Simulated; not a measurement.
**Sensitivity of the G0W0 gap of TeWSe (2H monolayer (Janus))**

Aim: change settings of a G0W0 run on TeWSe (2H monolayer (Janus)) and see what moves.

Calculated with an electronic-structure code; G0W0 on PBEsol, plane waves, PAW; PAW set soft_1.

**1. The structure**

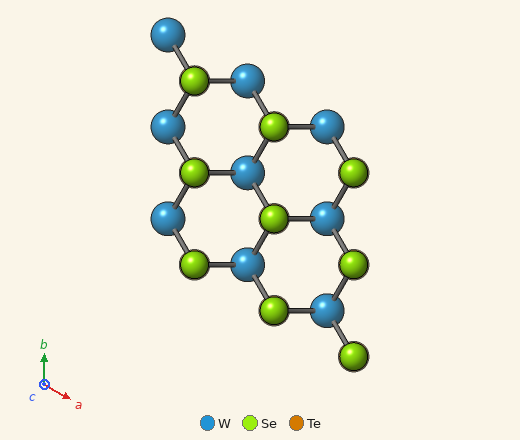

The cell as given, from above (tungsten blue, selenium green, tellurium orange). 3×3×1 cells are drawn.

The cell holds 3 atoms: 1 W, 1 Se and 1 Te. Cell: a = 3.381 Å, b = 3.381 Å, c = 30.200 Å, α = 90.0°, β = 90.0°, γ = 120.0°. Vacuum lies along c.

As a file:

```cif
data_structure
_symmetry_space_group_name_H-M 'P 1'
_symmetry_Int_Tables_number 1
_cell_length_a 3.3814
_cell_length_b 3.3814
_cell_length_c 30.2000
_cell_angle_alpha 90.000
_cell_angle_beta 90.000
_cell_angle_gamma 120.000
_cell_volume 299.05
loop_
_atom_site_label
_atom_site_type_symbol
_atom_site_fract_x
_atom_site_fract_y
_atom_site_fract_z
_atom_site_occupancy
W1 W 0.33333 0.66667 0.50414 1
Se2 Se 0.66667 0.33333 0.55772 1
Te3 Te 0.66667 0.33333 0.44228 1
```

The structure was relaxed with PBEsol. The runs that relaxed it are not among those shown. Spin-orbit coupling is left out unless a step names it. The Coulomb interaction is cut off across the vacuum.

**2. The base run: 6×6×1 mesh, 269 empty bands, screening to 54 eV, PAW set soft_1 files**

Now the one-shot GW correction: screening in the RPA, then the self-energy of the levels asked for. This step takes PAW set soft_1 files.

Input file input.yaml:

```yaml
crystal:
  lattice:
    - [3.3814410947, 0.0, 0.0]
    - [-1.6907205473, 2.9284138894, 0.0]
    - [0.0, 0.0, 30.2]
  atoms:
    - { symbol: W, position: [0.3333333333, 0.6666666667, 0.5041438532] }
    - { symbol: Se, position: [0.6666666667, 0.3333333333, 0.5577226774] }
    - { symbol: Te, position: [0.6666666667, 0.3333333333, 0.4422773226] }
  periodic: [true, true, false]
kpoints:
  mp_grid: { grid: [6, 6, 1] }
hamiltonian:
  xc: pbesol
  pseudopotentials: { kind: paw, paw: { folder: soft_1 }, xc_functional: pbe }
scf:
  occupations: { method: fixed }
gw:
  n_empty_bands: 269
  ecut_chi: 54.0
  qp_bands: [v2, c2]
  qp_kpoints: band_edges
  screening: { model: contour_deformation }
```

Started as:

```console
$ dft run input.yaml --threads 4 --pin off --max-ram 17510MiB --backend cpu --events-out ev --progress --plain --runs-dir out
```

Numbers of over 12 decimals in the logs are rounded to 6 here.

Log:

```text
Engine: dft, aarch64-unknown-linux-gnu
Pseudopotentials: kind: paw
Pseudopotential: W, paw, valence charge 14, recommended cutoff 420 eV (normal), soft_1/W.paw
Pseudopotential: Se, paw, valence charge 16, recommended cutoff 420 eV (normal), soft_1/Se.paw
Pseudopotential: Te, paw, valence charge 16, recommended cutoff 420 eV (normal), soft_1/Te.paw
Functional definition: PBEsol
  exchange = pbesol_x
  correlation = pbesol_c
Crystal: 3 atoms, lattice volume = 299.048 Å³
Basis set: ecut = 420 eV, 5885 PW (Γ)
Bands: 28, of which v1, the nominal top of the filled ones, is band 23 counted from 1 (22 counted from 0)
Symmetry: 6 space group operations
Space group: P3m1 (ITA 156), of the structure as read, at distance tolerance 6.7e-5 Å
k-points: 7 of 36 (time reversal used)
Non-local potential: W, projectors of the file, l = 0: 3, l = 1: 2, l = 2: 2, l = 3: 1
Non-local potential: Se, projectors of the file, l = 0: 2, l = 1: 2, l = 2: 3, l = 3: 1
Non-local potential: Te, projectors of the file, l = 0: 2, l = 1: 2, l = 2: 2, l = 3: 1
PAW form: soft (Blöchl's): semilocal exchange-correlation on the pseudo side does not see the compensation charge
PAW frozen core: W, regenerated for the run's functional, and the local potential with it (the file was generated under x = pbe(κ = 0.804, μ = 0.219515), c = pbe(β = 0.066725))
PAW frozen core: Se, regenerated for the run's functional, and the local potential with it (the file was generated under x = pbe(κ = 0.804, μ = 0.219515), c = pbe(β = 0.066725))
PAW frozen core: Te, regenerated for the run's functional, and the local potential with it (the file was generated under x = pbe(κ = 0.804, μ = 0.219515), c = pbe(β = 0.066725))
PAW one-centre angular grid: W, 590 points (default); XC on 64 Gauss nodes
PAW one-centre angular grid: Se, 590 points (default); XC on 64 Gauss nodes
PAW one-centre angular grid: Te, 590 points (default); XC on 64 Gauss nodes
Initial density: superposition of atomic densities (neutral atoms: chi_scale 0, normalization atom)
Initial wavefunctions: pseudopotential atomic-orbital guess
Functional: x = pbesol(κ = 0.804, μ = 0.123457), c = pbesol(β = 0.046)
SCF iter   1: F=—  HF=-22584.727456 eV  |F-HF|=—  |Δ(HF+E_count)|=         —  Δρ=1.50e-2  dr2=2.51e0  ethr=3.10e-3  ⟨swp⟩=7.9  Hψ=974  notcnv=0  defer=20
preconditioner: auto → Resta (q_TF=auto, 1.997 Å⁻¹)  ε∞=2.2  [insulator: Δε(μ)=1.303 eV  Ē_g=8.463 eV  n_scr=18 (ndim 8)  ℏωp=9.1 eV  f_vac=0.748  ε∞_Penn≈2.2  vacuum switching on, ρ_ref=5.2e-3 e/Å³]
SCF iter   2: F=—  HF=-22584.683532 eV  |F-HF|=—  |Δ(HF+E_count)|=   4.39e-2  Δρ=1.37e-2  dr2=4.23e0  ethr=3.10e-3  ⟨swp⟩=5.6  Hψ=497  notcnv=0  defer=17
[...]
SCF 1 converged in 10 iterations: F = -22584.274535 eV  dr2 = 2.75e-8
[...]
NSCF: frozen V_eff on 7 k-points
G₀W₀ screening: q 1/7
[... further progress lines ...]
SCF converged after 10 iterations
Free energy (F): -22584.274535 eV
Harris-Foulkes:  -22584.274535 eV  (|F-HF|=8.02e-9)
Internal energy: -22584.274535 eV  (E = F + TS)
E sigma→0 (E₀):  -22584.274535 eV
Fermi energy:    -4.993992 eV
--- Per-component energies (eV) ---
  E_band       = -1533.244913
  E_kinetic    = 707.612110
  E_local      = -116435.126307  (includes V_loc(G=0)·N_el)
  E_nonlocal   = -305.805017
  E_hartree    = 57837.936810
  E_xc         = -472.538181
  E_vxc        = -424.134403  (∫ρ·V_xc dr)
  E_paw        = -15132.233474  (= ΣΔE_a)
  E_vpaw       = -751.635012  (= ΣTr[D̂ρ^β])
  E_aug_tail   = -0.000125  (compensation charges beyond the density's cutoff)
  E_ewald      = 51214.274528
  E_core_change = 1.605121  (= ΣΔE_core)
  E_smearing   = -0.000000  (= −TS)
  E_closure    = 0.000000  (closes the sum)
  Σ components = -22584.274535   (vs F -22584.274535, Δ=0.00e0)
--- Band table (eV; the first three rows and the last of 7) ---
  k-point 0: bands = [... 19 lower, -7.1727, -5.7776, -5.7776, -5.2554, -1.9872 (-1.9872°), -1.9872 (-1.9872°), -1.1517, -1.1517, ... 1 higher]
  k-point 1: bands = [... 19 lower, -7.0195, -6.2426, -6.1143, -5.4014, -2.8090, -2.3692, -2.1147, -1.1818, ... 1 higher]
  k-point 2: bands = [... 19 lower, -7.4382, -6.8680, -6.0840, -5.7570, -3.1599, -2.7177, -1.7597, -0.7445, ... 1 higher]
  k-point 6: bands = [... 19 lower, -8.4134, -8.2951, -7.0499, -4.9940, -3.4973, -2.5598, -1.6140, -0.2086, ... 1 higher]
  ° read free of the cell's end (the report's vacuum.weakly_bound_levels)
--- G₀W₀: contour deformation, 7 samples at zero and on the imaginary axis and 2 off it, 36 q-points, 269 empty bands' worth ---
  eigenvalues of the whole cell's RPA ε∞ on this k-mesh (on a slab, of 1 + 4πα/V) = 1.1891, 4.6792, 4.6792; static W/v taken at q = 0 is 0.421850
  gw.qp_kpoints: band_edges: 7 of 7 stored k-points solved, in 1 pass; an edge of the gap read off the rows below is read off those points alone
    ik  band        ε_KS         Σx   Σc(E_QP)       V_xc       Z   E_QP_lin       E_QP  E_QP is
     0    22     -5.7776   -19.7592     1.1637   -18.7278  0.7274    -5.6458    -5.6453  root
     0    23     -5.2554   -17.6571     0.9648   -16.6862  0.7254    -5.2615    -5.2615  root
     0    24     -1.9872   -13.7654    -3.6104   -18.1048  0.7210    -1.2330    -1.2582  root
     0    25     -1.9872   -13.7654    -3.6104   -18.1048  0.7210    -1.2330    -1.2582  root
     1    22     -6.1143   -19.3111     1.3729   -18.0274  0.7209    -6.0254    -6.0251  root
     1    23     -5.4014   -18.2473     1.1542   -17.1084  0.7231    -5.3861    -5.3861  root
     1    24     -2.8090   -12.3501    -3.4330   -16.4235  0.7341    -2.1518    -2.1686  root
     1    25     -2.3692   -13.2853    -3.6988   -17.7383  0.7359    -1.5907    -1.6150  root
[...]
6    22     -7.0499   -18.7288     2.2638   -16.3332  0.7058    -7.1823    -7.1817  root
     6    23     -4.9940   -17.8101     0.4829   -17.4140  0.7262    -4.9073    -4.9071  root
     6    24     -3.4973   -15.1852    -3.5166   -19.4602  0.7213    -2.7182    -2.7389  root
     6    25     -2.5598   -12.7463    -3.6694   -17.0973  0.7327    -1.8595    -1.8783  root
```

It took 1.9 min on 4 threads of Arm Neoverse V1, shared host; peak memory 2.4 GiB; 7.3 min of CPU time.

Numbers from this step:

```
bands summed                                 : 292
plane waves in the screening matrix          : 241
q-points in the mesh                         : 36
G0W0 gap on the mesh                         : 2.075 eV
k of the valence top                         : 0.3333, 0.3333, 0
k of the conduction bottom                   : 0.1667, 0.1667, 0
starting gap on the mesh                     : 1.497 eV
Z at the valence top                         : 0.7262
Z at the conduction bottom                   : 0.7362
least direct G0W0 gap on the computed points : 2.168 eV
```

The gap on the mesh goes from 1.50 eV to 2.07 eV, a correction of +0.58 eV, though a band edge has moved to another state.

**3. Variant: frequency model**

input.yaml, as its differences from that of step 2:

```diff
@@ -22,2 +22,2 @@
   qp_kpoints: band_edges
-  screening: { model: contour_deformation }
+  screening: { model: godby_needs }
```

Log:

```text
[...]
Crystal: 3 atoms, lattice volume = 299.048 Å³
Basis set: ecut = 420 eV, 5885 PW (Γ)
Bands: 28, of which v1, the nominal top of the filled ones, is band 23 counted from 1 (22 counted from 0)
[... 1 set-up line as in the run before ...]
[...]
k-points: 7 of 36 (time reversal used)
[...]
SCF iter   1: F=—  HF=-22584.727456 eV  |F-HF|=—  |Δ(HF+E_count)|=         —  Δρ=1.50e-2  dr2=2.51e0  ethr=3.10e-3  ⟨swp⟩=7.9  Hψ=974  notcnv=0  defer=20
[...]
SCF iter  10: F=-22584.274535 eV  HF=-22584.274535 eV  |F-HF|=8.02e-9  |Δ(HF+E_count)|=   2.63e-7  Δρ=2.27e-6  dr2=2.75e-8  ethr=2.17e-10  ⟨swp⟩=18.7  Hψ=1347  notcnv=0
SCF 1 converged in 10 iterations: F = -22584.274535 eV  dr2 = 2.75e-8
[...]
NSCF: frozen V_eff on 7 k-points
G₀W₀ screening: q 1/7
[... further progress lines ...]
SCF converged after 10 iterations
Free energy (F): -22584.274535 eV
[...]
Internal energy: -22584.274535 eV  (E = F + TS)
E sigma→0 (E₀):  -22584.274535 eV
Fermi energy:    -4.993992 eV
[...]
--- Band table (eV; the first three rows and the last of 7) ---
  k-point 0: bands = [... 19 lower, -7.1727, -5.7776, -5.7776, -5.2554, -1.9872 (-1.9872°), -1.9872 (-1.9872°), -1.1517, -1.1517, ... 1 higher]
  k-point 1: bands = [... 19 lower, -7.0195, -6.2426, -6.1143, -5.4014, -2.8090, -2.3692, -2.1147, -1.1818, ... 1 higher]
  k-point 2: bands = [... 19 lower, -7.4382, -6.8680, -6.0840, -5.7570, -3.1599, -2.7177, -1.7597, -0.7445, ... 1 higher]
  k-point 6: bands = [... 19 lower, -8.4134, -8.2951, -7.0499, -4.9940, -3.4973, -2.5598, -1.6140, -0.2086, ... 1 higher]
  ° read free of the cell's end (the report's vacuum.weakly_bound_levels)
--- G₀W₀: ω_p = 34.6678 eV, 36 q-points, 269 empty bands' worth ---
[...]
GN-PPA: 1381070/2599123 pairs with Re ω̃² < 0 across q-mesh
[...]
0    22     -5.7776   -19.7592     1.1196   -18.7278  0.7876    -5.6894    -5.6894  root
     0    23     -5.2554   -17.6571     0.8970   -16.6862  0.7888    -5.3293    -5.3293  root
     0    24     -1.9872   -13.7654    -3.5127   -18.1048  0.7883    -1.1555    -1.1606  root
     0    25     -1.9872   -13.7654    -3.5127   -18.1048  0.7883    -1.1555    -1.1606  root
     1    22     -6.1143   -19.3111     1.3086   -18.0274  0.7867    -6.0894    -6.0894  root
     1    23     -5.4014   -18.2473     1.0916   -17.1084  0.7863    -5.4487    -5.4487  root
     1    24     -2.8090   -12.3501    -3.3798   -16.4235  0.7971    -2.1120    -2.1154  root
     1    25     -2.3692   -13.2853    -3.6410   -17.7383  0.7964    -1.5524    -1.5572  root
[...]
6    22     -7.0499   -18.7288     2.1760   -16.3332  0.7840    -7.2700    -7.2696  root
     6    23     -4.9940   -17.8101     0.4162   -17.4140  0.7871    -4.9739    -4.9739  root
     6    24     -3.4973   -15.1852    -3.4509   -19.4602  0.7864    -2.6688    -2.6732  root
     6    25     -2.5598   -12.7463    -3.6351   -17.0973  0.7945    -1.8402    -1.8440  root
```

Run time: 1.9 min. Hardware: 4 threads; peak memory 2.4 GiB; 7.2 min of CPU time.

The G0W0 gap on the mesh is 2.167 eV.

Against the base:

| setting | base | variant |
| --- | --- | --- |
| frequency model | contour deformation | plasmon pole |

```
                                    quantity  variant   base
                    starting gap on the mesh    1.497  1.497
                        G0W0 gap on the mesh    2.167  2.075
least direct G0W0 gap on the computed points    2.301  2.168
                        Z at the valence top    0.787  0.726
                  Z at the conduction bottom    0.795  0.736
```

**4. Results**

```
base            : 2.07 eV, 1.9 min
frequency model : 2.17 eV, 1.9 min
```

Frequency model: the gap moves by +0.09 eV. All runs here use a coarse mesh and modest cutoffs; they test settings and are not final values. The mesh in the plane is coarse for a sheet; gap and any exciton binding can still move on denser ones. The many-body steps are scalar-relativistic: spin-orbit coupling is not in them.

[Paths, hosts, dates, memory and timing lines, banners, echoed tables and standing remarks are left out of the program output.]

[Logs are printed without paths, hosts, clocks, repeated set-up lines and the standing remarks that a program may print on its own settings, such as how far it seeks lower states.]

[Runs of the session that timed out or met a known fault of the program may be left out.]

[Cells called generated may have been cut or substituted from an entry of the Crystallography Open Database or the Materials Project.]

[Hosts, paths, dates, database ids (printed as entryN), source tags and the programs' standing remarks are cut or masked in the printed files.]
